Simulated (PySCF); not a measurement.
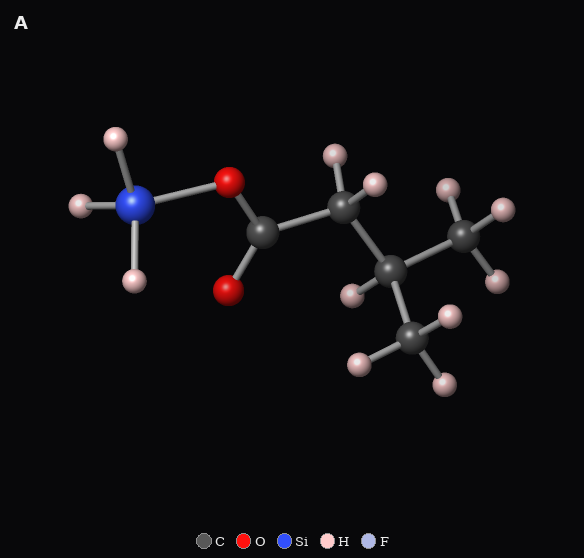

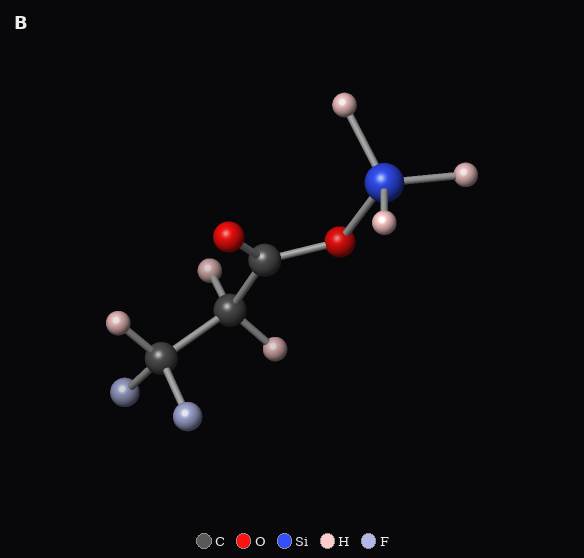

Two related species, optimised with PBE0-D3(BJ)/def2-SVP; properties computed with PySCF 2.14.0. Both: charge 0, singlet.

> What are A and B?

A is C5H12O2Si (CC(C)CC(=O)O[SiH3]), B is C3H6F2O2Si (O=C(CC(F)F)O[SiH3]).

Compare them. With CAM-B3LYP/def2-SVPD: dipole moment (D), HOMO–LUMO gap (eV), HOMO energy (Kohn–Sham orbital) (eV), lowest vertical singlet excitation (eV), mean static polarisability (bohr³). With CAM-B3LYP/pcSseg-1: shielding of Si (ppm). With PBE0/pcSseg-1: Hirshfeld charge of Si (e), IAO charge of Si (e). With PBE0-D3(BJ)/def2-SVP: mean Si–H length (Å), mean Si–O length (Å).

| quantity | A | B |
| --- | --- | --- |
| dipole moment (D) | 1.45 | 2.64 |
| HOMO–LUMO gap (eV) | 10.66 | 10.85 |
| HOMO energy (Kohn–Sham orbital) (eV) | −9.75 | −10.28 |
| lowest vertical singlet excitation (eV) | 5.91 | 5.92 |
| mean static polarisability (bohr³) | 93.5 | 70.1 |
| shielding of Si (ppm) | 380.5 | 377.1 |
| Hirshfeld charge of Si (e) | 0.38 | 0.39 |
| IAO charge of Si (e) | 0.81 | 0.82 |
| mean Si–H length (Å) | 1.487 | 1.486 |
| mean Si–O length (Å) | 1.721 | 1.726 |

Each is one conformer, and no frequency run is at hand to confirm it as a minimum.

Wall times with 14 to 20 atoms in the input: PBE0/pcSseg-1 NMR shielding (2 runs), 69 s to 1.8 min each; CAM-B3LYP/pcSseg-1 NMR shielding (2 runs), 72 s to 1.8 min each; PBE0-D3(BJ)/def2-SVP geometry optimisation (2 runs), 2.8 to 5.2 min each; TDDFT CAM-B3LYP/def2-SVPD (2 runs), 11 to 20 min each. They ran on one thread of Intel Xeon at 2.5 GHz. Each time covers all that its run computed. The hosts were shared with other jobs.
